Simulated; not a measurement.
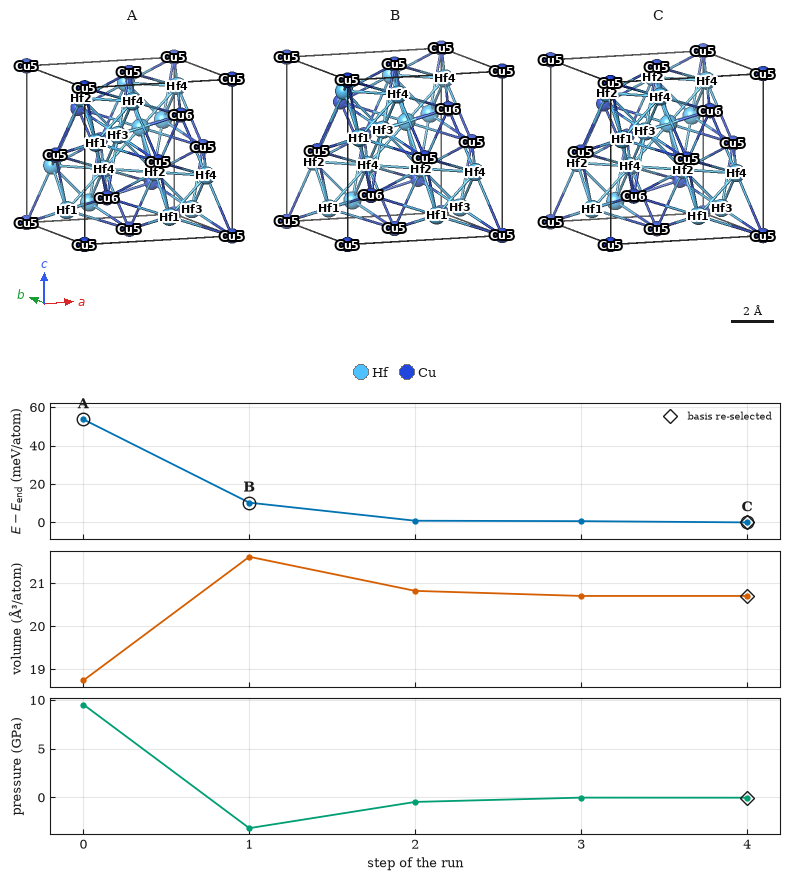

Frames of a relaxation of solid Hf2Cu (built on the cubic Laves (C15)_227 type) (coarse preliminary run), marked on the history of the run. The picture is a ball-and-stick view of the conventional cell (4 times the calculation's cell), seen slightly off an axis. Lengths and directions refer to the drawn axes.

Case: cubic Laves (C15) type (Fd-3m, No. 227).

Theory: DFT PBE, scalar-relativistic, plane waves, PAW.

Input file:
```yaml
crystal:
  lattice:
    - [0.0, 3.830893373, 3.830893373]
    - [3.830893373, 0.0, 3.830893373]
    - [3.830893373, 3.830893373, 0.0]
  atoms:
    - { symbol: Hf, position: [0.625, 0.625, 0.625] }
    - { symbol: Hf, position: [0.125, 0.625, 0.625] }
    - { symbol: Hf, position: [0.625, 0.625, 0.125] }
    - { symbol: Hf, position: [0.625, 0.125, 0.625] }
    - { symbol: Cu, position: [0.0, 0.0, 0.0] }
    - { symbol: Cu, position: [0.25, 0.25, 0.25] }
basis:
  ecutwfc: 420
kpoints:
  mp_grid: { grid: [4, 4, 4] }
hamiltonian:
  xc: pbe
scf:
  occupations: { method: gaussian, width: 0.1 }
  lower_state_search: "off"
output:
  forces: true
  stress: true
  eigenvalues: true
relax:
  adjacent_minimum: "off"
  f_tol: 0.04
  max_steps: 70
  cell: { stress_tol: 0.4 }
```

Launched with:
```bash
dft run input.yaml --threads 1 --pin off --max-ram 2560MiB --backend cpu --events-out ev --progress --plain --runs-dir out
```

**Describe the path.**

No atom moves by more than 0.005 Å relative to the cell. The drawn cell changes as follows: a = b = c 7.662 → 7.921 Å (+3.4 %); the volume changes by +10.5 %. Some distances before and after: Hf1–Cu5 3.176 → 3.284 Å, Hf1–Hf2 2.709 → 2.800 Å. The space group stays Fd-3m (No. 227). After 3 accepted moves (4 points after the start) the energy has fallen by 53.7 meV per atom. All forces vanish by symmetry, so only the cell relaxes. The pressure goes from 9.55 to −0.03 GPa. The SCF was repeated once at an unchanged geometry on a basis and grid sized afresh for the cell, which shifted the energy by 0.6 meV per atom at most. The run took 36 s on 1 thread of Arm Neoverse V2, on a shared host, peak memory 0.44 GiB. From step 0 to 1: volume +15.3 %, energy −43.4 meV per atom. From step 1 to 4: volume −4.2 %, energy −10.3 meV per atom.
